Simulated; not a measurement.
# Cd2S: structure types compared, part 2 of 3

Aim: relax 2 candidate structures of Cd2S by the same steps and rank them by energy.

DFT PBE, scalar-relativistic, plane waves, PAW. The steps go on from the part before.

## 4. Second relaxation, mesh chosen anew (candidate A)

The input, input.yaml:

```yaml
crystal:
  lattice:
    - [-1.7396314797, 1.7396314797, 11.037458006]
    - [1.7396314797, -1.7396314797, 11.037458006]
    - [1.7396314797, 1.7396314797, -11.037458006]
  atoms:
    - { symbol: Cd, position: [0.4293774889, 0.4293774889, 0.0] }
    - { symbol: Cd, position: [0.1793774889, 0.6793774889, 0.5] }
    - { symbol: Cd, position: [0.3206225111, 0.8206225111, 0.5] }
    - { symbol: Cd, position: [0.5706225111, 0.5706225111, 0.0] }
    - { symbol: S, position: [0.0, 0.0, 0.0] }
    - { symbol: S, position: [0.75, 0.25, 0.5] }
basis:
  ecutwfc: 420
kpoints:
  mp_grid: { grid: [16, 16, 16] }
hamiltonian:
  xc: pbe
scf:
  occupations: { method: gaussian, width: 0.1 }
output:
  forces: true
  stress: true
  eigenvalues: true
relax:
  adjacent_minimum: "off"
  f_tol: 0.01
  max_steps: 80
  cell: { stress_tol: 0.05 }
```

The run is started by

```
$ dft run input.yaml --threads 1 --pin off --max-ram 2560MiB --backend cpu --events-out ev --progress --plain --runs-dir out
```

What it wrote:

```text
Warning: RAYON_NUM_THREADS=1 ignored (pool sized by the plan → 1); use --threads N
basis.fft_grid_basis auto: the FFT boxes are laid along the combinations [[1, 0, 1], [0, 1, 1], [0, 0, 1]] of the cell's own vectors, 3.479, 3.479 and 11.308 Å long. The dense box has 24×24×80 points. Along the cell's own vectors, as sized, it would have 80×80×80, 11.11 times as many. Of the 16 symmetry operations that the crystal satisfies within crystal.symmetry.tolerance (time reversal apart; of a slab, those that keep its plane) the dense box along the cell's own vectors carries 16, and the one as laid loses 12 of those. basis.fft_grid_basis: typed keeps the cell's own vectors: state it where this run's energies or levels are differenced outside the engine with another run's, or held beside a run that keeps those vectors.
Engine: dft, x86_64-unknown-linux-gnu
Pseudopotentials: kind: paw
Pseudopotential: Cd, paw, valence charge 20, recommended cutoff 420 eV (normal), Cd.paw
Pseudopotential: S, paw, valence charge 6, recommended cutoff 420 eV (normal), S.paw
Functional definition: PBE
  parameter kappa = 0.804
  parameter beta = 0.06672455060314922
  exchange = pbe_x(kappa = kappa, mu = beta*pi^2/3)
  correlation = pbe_c(beta = beta)
Crystal: 6 atoms, lattice volume = 133.611 Å³
Basis set: ecut = 420 eV, 2565 PW (Γ), FFT grids on a1+a3, a2+a3, a3, exchange–correlation on 48×48×160 points (8 copies of the dense FFT grid, shifted against one another)
Bands: 56, of which v1, the nominal top of the filled ones, is band 46 counted from 1 (45 counted from 0)
Symmetry: 16 space group operations
Space group: I41/amd (ITA 141), of the structure as read, at distance tolerance 5.1e-5 Å
k-points: 349 of 4096
Non-local potential: Cd, projectors of the file, l = 0: 3, l = 1: 2, l = 2: 2, l = 3: 1
Non-local potential: S, projectors of the file, l = 0: 2, l = 1: 2, l = 2: 2
PAW form: soft (Blöchl's): semilocal exchange-correlation on the pseudo side does not see the compensation charge
PAW one-centre angular grid: Cd, 590 points (default); XC on 64 Gauss nodes
PAW one-centre angular grid: S, 110 points (default); XC on 64 Gauss nodes
Initial density: superposition of atomic densities (neutral atoms: chi_scale 0, normalization atom), corrected by the library's trained network
Initial wavefunctions: pseudopotential atomic-orbital guess
Functional: x = pbe(κ = 0.804, μ = 0.2195149727645171), c = pbe(β = 0.06672455060314922)
SCF iter   1: F=—  HF=-34822.505863 eV  |F-HF|=—  |Δ(HF+E_count)|=         —  Δρ=3.30e-3  dr2=2.25e-2  ethr=1.77e-3  ⟨swp⟩=6.2  Hψ=69272  notcnv=0  defer=286
preconditioner: auto → LDOS  [metal: Δε(μ)=0.004 eV  Ē_g=11.577 eV  σ=0.100 eV  W_gap=0.02  n_scr=36 (ndim 8)  ℏωp=24.9 eV  f_vac=0.011  D(μ)=1.86/eV (n_scr^D=4)  β→1.0]
SCF iter   2: F=—  HF=-34822.501948 eV  |F-HF|=—  |Δ(HF+E_count)|=   3.92e-3  Δρ=1.17e-3  dr2=2.12e-3  ethr=2.45e-5  ⟨swp⟩=2.0  Hψ=33189  notcnv=0  defer=386
SCF iter   3: F=—  HF=-34822.501336 eV  |F-HF|=—  |Δ(HF+E_count)|=   6.12e-4  Δρ=2.46e-4  dr2=1.03e-4  ethr=2.31e-6  ⟨swp⟩=2.0  Hψ=28809  notcnv=0  defer=386
SCF iter   4: F=—  HF=-34822.501328 eV  |F-HF|=—  |Δ(HF+E_count)|=   7.87e-6  Δρ=1.22e-4  dr2=2.54e-5  ethr=1.12e-7  ⟨swp⟩=2.0  Hψ=28678  notcnv=0  defer=386
SCF iter   5: F=—  HF=-34822.501584 eV  |F-HF|=—  |Δ(HF+E_count)|=   2.56e-4  Δρ=2.17e-5  dr2=1.02e-6  ethr=2.76e-8  ⟨swp⟩=2.0  Hψ=27368  notcnv=0  defer=386
SCF iter   6: F=—  HF=-34822.501584 eV  |F-HF|=—  |Δ(HF+E_count)|=   1.29e-8  Δρ=1.04e-5  dr2=1.01e-7  ethr=1.09e-10  ⟨swp⟩=9.0  Hψ=86516  notcnv=0
SCF iter   7: F=-34822.501584 eV  HF=-34822.501584 eV  |F-HF|=2.94e-9  |Δ(HF+E_count)|=  4.95e-10  Δρ=1.55e-6  dr2=2.17e-9  ethr=1.09e-10  ⟨swp⟩=3.9  Hψ=54566  notcnv=0
SCF 1 converged in 7 iterations: F = -34822.501584 eV  dr2 = 2.17e-9
relax step   1: F+E_penalty+E_count = -34822.50158414 eV  Δ(F+E_penalty+E_count) = +0.000e0 eV  max|allowed force component| = 7.787e-3 eV/Å  Δτ_max = 0.0000 Å  P = +0.029 GPa  Ω = 133.611 Å³  (7 SCF iters, dr2 threshold 1.00e-7 eV, accepted)
Initial density: handed on by an earlier stage of this run
Initial wavefunctions: pseudopotential atomic-orbital guess (no wavefunctions were taken with the density)
iter 1 solved again at ethr=4.04e-8 eV; its pass at ethr=3.10e-3 eV (dr2=3.72e-5 eV) is discarded
SCF iter   1: F=—  HF=-34822.501321 eV  |F-HF|=—  |Δ(HF+E_count)|=         —  Δρ=1.93e-6  dr2=3.51e-9  ethr=4.04e-8  ⟨swp⟩=3.0  Hψ=119570  notcnv=0
eigensolver tolerance schedule: the retry pair's looser diagonalisation over-reported the residual by 10597.56 of it (diagonalisation noise at 0.16 of the residual, at the tolerance the schedule requests for it); recorded, not acted on — ethr = c·dr2/N_el stays at c = 1.0e-1
preconditioner: auto → LDOS  [metal: Δε(μ)=0.009 eV  Ē_g=11.589 eV  σ=0.100 eV  W_gap=0.05  n_scr=36 (ndim 8)  ℏωp=24.9 eV  f_vac=0.012  D(μ)=1.94/eV (n_scr^D=4)  β→1.0]
SCF iter   2: F=—  HF=-34822.501584 eV  |F-HF|=—  |Δ(HF+E_count)|=   2.63e-4  Δρ=1.42e-6  dr2=3.48e-9  ethr=3.81e-12  ⟨swp⟩=3.0  Hψ=38087  notcnv=0
SCF iter   3: F=—  HF=-34822.501584 eV  |F-HF|=—  |Δ(HF+E_count)|=  5.82e-10  Δρ=4.80e-7  dr2=3.13e-10  ethr=3.78e-12  ⟨swp⟩=2.0  Hψ=25843  notcnv=0
SCF iter   4: F=—  HF=-34822.501584 eV  |F-HF|=—  |Δ(HF+E_count)|=  1.24e-10  Δρ=3.76e-7  dr2=1.51e-10  ethr=1.00e-12  ⟨swp⟩=2.0  Hψ=29081  notcnv=0
SCF iter   5: F=-34822.501584 eV  HF=-34822.501584 eV  |F-HF|=2.18e-11  |Δ(HF+E_count)|=  3.64e-11  Δρ=6.99e-8  dr2=1.04e-11  ethr=1.00e-12  ⟨swp⟩=3.3  Hψ=68140  notcnv=0
SCF 2 converged in 5 iterations: F = -34822.501584 eV  dr2 = 1.04e-11
relax step   2: F+E_penalty+E_count = -34822.50158414 eV  Δ(F+E_penalty+E_count) = -6.039e-10 eV  max|allowed force component| = 7.780e-3 eV/Å  Δτ_max = 0.0000 Å  P = +0.029 GPa  Ω = 133.611 Å³  stress off target by 4.73e-2 GPa  SCF on the basis re-selected at this cell (its energy is not comparable with the rows above)  (5 SCF iters)
basis re-selected at this cell: Δ(F+E_penalty+E_count) = -6.039e-10 eV, ΔP = +0.000 GPa vs the last step (what re-selecting the basis moved, of the pressure what is left beyond the Pulay correction that the steps carried, after the strain that the cell walked since its last selection, with what the two solves' SCF thresholds leave and, on support functions, any second-order correction that the steps lacked; it is no measure of the basis error at this ecutwfc). This SCF's stress stands 4.73e-2 GPa from its target on what of the cell is left free (relax.cell.stress_tol is 5.00e-2 GPa) and its largest allowed force component is 7.78e-3 eV/Å (relax.f_tol is 1.00e-2 eV/Å): within both
SCF converged after 5 iterations
Free energy (F): -34822.501584 eV
Harris-Foulkes:  -34822.501584 eV  (|F-HF|=2.18e-11)
Internal energy: -34822.491897 eV  (E = F + TS)
E sigma→0 (E₀):  -34822.496741 eV
Entropy (-TS):   -0.009687 eV (-1.615 meV/atom)
Fermi energy:    10.645137 eV
--- Per-component energies (eV) ---
  E_band       = -1785.109857
  E_kinetic    = 2230.759219
  E_local      = -13827.026933  (includes V_loc(G=0)·N_el)
  E_nonlocal   = 190.157810
  E_hartree    = 6425.868723
  E_xc         = -899.784447
  E_vxc        = -1059.538737  (∫ρ·V_xc dr)
  E_paw        = -17533.623296  (= ΣΔE_a)
  E_vpaw       = -2171.198699  (= ΣTr[D̂ρ^β])
  E_aug_tail   = 0.000055  (compensation charges beyond the density's cutoff)
  E_ewald      = -11408.843029
  E_smearing   = -0.009687  (= −TS)
  E_closure    = -0.000000  (closes the sum)
  Σ components = -34822.501584   (vs F -34822.501584, Δ=0.00e0)
--- Forces (eV/Å), atoms counted from 1 ---
  atom   1  Cd     0.00000000     0.00000000     0.00777997
  atom   2  Cd     0.00000000    -0.00000000     0.00777997
  atom   3  Cd     0.00000000     0.00000000    -0.00777997
  atom   4  Cd     0.00000000     0.00000000    -0.00777997
  atom   5  S      0.00000000    -0.00000000     0.00000000
  atom   6  S      0.00000000    -0.00000000     0.00000000
  max |Σ_I F_I| component: 2.60e-18 eV/Å
--- Stress (GPa, compression-positive) ---
        0.047313       0.000000       0.000000
        0.000000       0.047313       0.000000
       -0.000000      -0.000000      -0.008108
  P = ⅓ Tr σ = 0.0288 GPa (0.288 kbar)
--- Band table (eV; the first three rows and the last of 349) ---
  k-point 0: bands = ["-91.7195", "-91.7190", "-91.7173", "-91.7168", "-52.8086", "-52.7988", "-52.7850", "-52.7759", "-52.7759", "-52.7751", "-52.7732", "-52.7732", "-52.7723", "-52.7723", "-52.7615", "-52.7615", "-2.3360", "-2.2704", "1.8394", "1.8753", "1.9330", "1.9594", "2.0211", "2.0211", "2.2520", "2.2629", "2.2629", "2.2890", "2.2914", "2.4698", "2.5025", "2.5312", "2.5977", "2.5977", "2.6229", "2.6523", "2.7943", "2.7943", "4.3713", "6.1122", "6.7137", "9.6586", "9.6586", "9.6728", "9.6728", "10.2426", "10.2850", "12.7157", "15.1162", "16.6362", "17.2436", "17.2475", "17.6816", "17.6816", "17.7057", "17.7057"]
  k-point 1: bands = ["-91.7195", "-91.7190", "-91.7173", "-91.7168", "-52.8085", "-52.7986", "-52.7855", "-52.7763", "-52.7761", "-52.7761", "-52.7734", "-52.7733", "-52.7722", "-52.7715", "-52.7617", "-52.7617", "-2.2875", "-2.2264", "1.8428", "1.8831", "1.9557", "1.9775", "2.0092", "2.0447", "2.2514", "2.2628", "2.2718", "2.3026", "2.3178", "2.4767", "2.4832", "2.5112", "2.5975", "2.6033", "2.6098", "2.6405", "2.7801", "2.7883", "4.4610", "6.1815", "6.7766", "8.8698", "9.3666", "9.5248", "9.5388", "10.3162", "11.0902", "13.2053", "14.7827", "16.7484", "17.0901", "17.1211", "17.1632", "17.3559", "17.5178", "17.9271"]
  k-point 2: bands = ["-91.7194", "-91.7189", "-91.7174", "-91.7169", "-52.8080", "-52.7982", "-52.7868", "-52.7783", "-52.7764", "-52.7764", "-52.7738", "-52.7737", "-52.7716", "-52.7702", "-52.7622", "-52.7621", "-2.1486", "-2.1001", "1.8552", "1.9020", "1.9789", "2.0208", "2.0300", "2.1060", "2.2185", "2.2688", "2.3292", "2.3353", "2.3817", "2.4258", "2.4648", "2.5013", "2.5616", "2.5916", "2.6001", "2.6242", "2.7611", "2.7710", "4.7378", "6.3160", "6.9687", "7.9762", "8.9025", "9.1725", "9.1887", "10.3866", "12.1383", "14.1121", "14.2129", "16.0013", "16.1108", "16.4423", "17.0842", "17.3747", "17.8466", "18.4441"]
  k-point 348: bands = ["-91.7193", "-91.7193", "-91.7170", "-91.7170", "-52.8047", "-52.8047", "-52.7791", "-52.7791", "-52.7760", "-52.7760", "-52.7731", "-52.7731", "-52.7725", "-52.7725", "-52.7615", "-52.7615", "-2.3036", "-2.3036", "1.8208", "1.8208", "1.9948", "1.9948", "2.0032", "2.0032", "2.2204", "2.2204", "2.3375", "2.3375", "2.4144", "2.4144", "2.5032", "2.5032", "2.5151", "2.5151", "2.6393", "2.6393", "2.8323", "2.8323", "4.9348", "4.9348", "8.3356", "8.3356", "9.5869", "9.5869", "9.7465", "9.7465", "11.8973", "11.8973", "15.8092", "15.8092", "17.1529", "17.1529", "17.2424", "17.2424", "18.9371", "18.9371"]
--- Relaxed structure (1 steps of the walk, 1 accepted, 1 SCFs on fresh bases) ---
  F+E_penalty+E_count = -34822.50158414 eV   max|allowed force component| = 7.780e-3 eV/Å   (the final SCF, on the basis selected at the relaxed cell)
  cell:  # Å, volume = 133.6114 Å³
    - [-1.7396314797, 1.7396314797, 11.037458006]
    - [1.7396314797, -1.7396314797, 11.037458006]
    - [1.7396314797, 1.7396314797, -11.037458006]
  atoms:
    - { symbol: Cd, position: [0.4293774889, 0.4293774889, 0.0] }
    - { symbol: Cd, position: [0.1793774889, 0.6793774889000002, 0.5000000000000001] }
    - { symbol: Cd, position: [0.3206225111, 0.8206225111, 0.5] }
    - { symbol: Cd, position: [0.5706225111, 0.5706225111, 0.0] }
    - { symbol: S, position: [0.0, 0.0, 0.0] }
    - { symbol: S, position: [0.7500000000000001, 0.24999999999999994, 0.5000000000000001] }
```

Run time: 80 s. Hardware: 1 thread of AMD EPYC 9B45 (Zen 5), shared host; peak memory 1.7 GiB.

Relaxation path:

| step | energy from step 1 (eV/cell) | largest force component (eV/Å) | pressure (GPa) | volume (Å³) |
| --- | --- | --- | --- | --- |
| 1 | 0.0000 | 0.0078 | 0.03 | 133.61 |
| 2 | 0.0000 | 0.0078 | 0.03 | 133.61 |

Step 1 is the start. Step 2 repeats the geometry before it on a plane-wave basis chosen anew for that cell, so its energy need not be comparable with the rows above.

Lengths and angles in the start's conventional setting:

|  | before | after | change |
| --- | --- | --- | --- |
| a (Å) | 3.479 | 3.479 | 0.0 % |
| b (Å) | 3.479 | 3.479 | 0.0 % |
| c (Å) | 22.075 | 22.075 | 0.0 % |
| volume (Å³/atom) | 22.27 | 22.27 | 0.0 % |
| shortest distance (Å) | 2.913 | 2.913 | 0.0 % |
| space group (0.01 Å) | I4_1/amd | I4_1/amd | same |

Forces and stress were held to the start's 16 operations: a distortion of lower symmetry was not tested.

## 5. Changed: occupations.method tetrahedron_uncorrected, dr2_threshold 1.0e-08, width left out

Changes to input.yaml since step 4:

```diff
@@ -19,11 +19,7 @@
 scf:
-  occupations: { method: gaussian, width: 0.1 }
+  occupations: { method: tetrahedron_uncorrected }
+  convergence: { dr2_threshold: 1.0e-08 }
 output:
   forces: true
+  eigenvalues: true
   stress: true
-  eigenvalues: true
-relax:
-  adjacent_minimum: "off"
-  f_tol: 0.01
-  max_steps: 80
-  cell: { stress_tol: 0.05 }
```

The run is started by

```
$ dft run input.yaml --threads 1 --pin off --max-ram 2560MiB --backend cpu --events-out ev --progress --plain --runs-dir out
```

What it wrote, cut to the lines that bear on the results:

```text
Warning: output.stress: scf.convergence.dr2_threshold = 1e-8 eV is looser than the 6e-10 eV advised for a printed stress (1e-10 eV for each atom of the cell: 6). What an SCF threshold leaves in a stress goes as its square root, and in the free energy as the threshold itself, and one [...]
Warning: RAYON_NUM_THREADS=1 ignored (pool sized by the plan → 1); use --threads N
[...]
[... 3 set-up lines as earlier in the session ...]
[...]
Fermi energy:    10.657177 eV
[...]
--- Forces (eV/Å), atoms counted from 1 ---
  atom   1  Cd     0.00000000     0.00000000    -0.00420615
  atom   2  Cd     0.00000000    -0.00000000    -0.00420615
  atom   3  Cd     0.00000000    -0.00000000     0.00420615
  atom   4  Cd     0.00000000     0.00000000     0.00420615
  atom   5  S     -0.00000000     0.00000000     0.00000000
  atom   6  S     -0.00000000     0.00000000     0.00000000
[...]
--- Stress (GPa, compression-positive) ---
        0.036785      -0.000000       0.000000
       -0.000000       0.036785      -0.000000
        0.000000       0.000000       0.087363
  P = ⅓ Tr σ = 0.0536 GPa (0.536 kbar)
--- Band table (eV; the first three rows and the last of 349) ---
[...]
```

It took 39 s on 1 thread of AMD EPYC 9B45 (Zen 5), shared host; peak memory 1.6 GiB.

```csv
run,ending,energy change,pressure (GPa),gap (eV),force (eV/Å),cycles,time
step 4,converged,0,0.0,0.00,0.01,-,80 s
variant,converged,+2.1 meV/atom (σ→0),0.1,0.00,0.00,9,39 s
```

Changing the smearing and convergence setting moves the energy by +2.1 meV/atom (σ→0 values).

## 6. Candidate B: Li2Pt type (P6/mmm, No. 191)

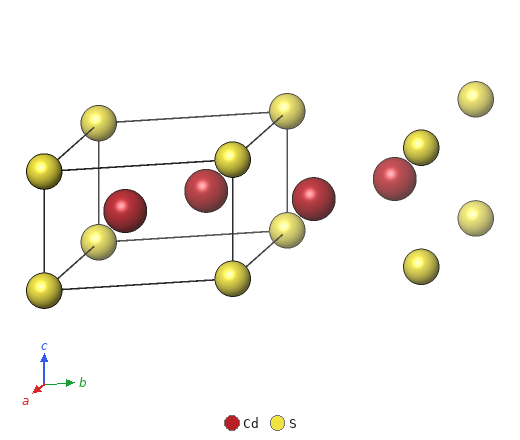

The start of candidate B, seen slightly off an axis (cadmium red, sulfur yellow); 1×2×1 cells, with atoms on the faces drawn twice.

```xyz
3
Lattice="5.2468 0.0000 0.0000 -2.6234 4.5439 0.0000 0.0000 0.0000 3.3353" Properties=species:S:1:pos:R:3 pbc="T T T"
Cd    0.0000    3.0292    1.6677
Cd    2.6234    1.5146    1.6677
S     0.0000    0.0000    0.0000
```

## 7. Probe: one point at the start (candidate B)

The input, input.yaml:

```yaml
crystal:
  lattice:
    - [5.2468083515, 0.0, 0.0]
    - [-2.6234041758, 4.5438693213, 0.0]
    - [0.0, 0.0, 3.3353464891]
  atoms:
    - { symbol: Cd, position: [0.3333333333, 0.6666666667, 0.5] }
    - { symbol: Cd, position: [0.6666666667, 0.3333333333, 0.5] }
    - { symbol: S, position: [0.0, 0.0, 0.0] }
basis:
  ecutwfc: 420
kpoints:
  mp_grid: { grid: [6, 6, 6] }
hamiltonian:
  xc: pbe
scf:
  occupations: { method: gaussian, width: 0.1 }
  lower_state_search: "off"
output:
  forces: true
  stress: true
  eigenvalues: true
```

The run is started by

```
$ dft run input.yaml --threads 1 --pin off --max-ram 2560MiB --backend cpu --events-out ev --progress --plain --runs-dir out
```

What it wrote, cut to the lines that bear on the results:

```text
[...]
SCF converged after 7 iterations
Free energy (F): -17409.756966 eV
[...]
E sigma→0 (E₀):  -17409.750421 eV
Entropy (-TS):   -0.013090 eV (-4.363 meV/atom)
Fermi energy:    8.184736 eV
[...]
--- Forces (eV/Å), atoms counted from 1 ---
  atom   1  Cd     0.00000000     0.00000000    -0.00000000
  atom   2  Cd    -0.00000000    -0.00000000     0.00000000
  atom   3  S     -0.00000000    -0.00000000     0.00000000
[...]
--- Stress (GPa, compression-positive) ---
       -5.361569       0.000000      -0.000000
        0.000000      -5.361569       0.000000
       -0.000000       0.000000      -3.658257
  P = ⅓ Tr σ = -4.7938 GPa (-47.938 kbar)
--- Band table (eV; the first three rows and the last of 28) ---
[... band rows left out ...]
[...]
```

Run time: 1 s. Hardware: 1 thread of AMD EPYC 9B45 (Zen 5), shared host; peak memory 0.4 GiB.

The probe gives pressure -4.8 GPa, largest force 0.00 eV/Å, gap on this mesh none (metal). Stress or forces are large, so a loose relaxation on a coarse mesh comes first.

(Continued in part 3 of 3.)
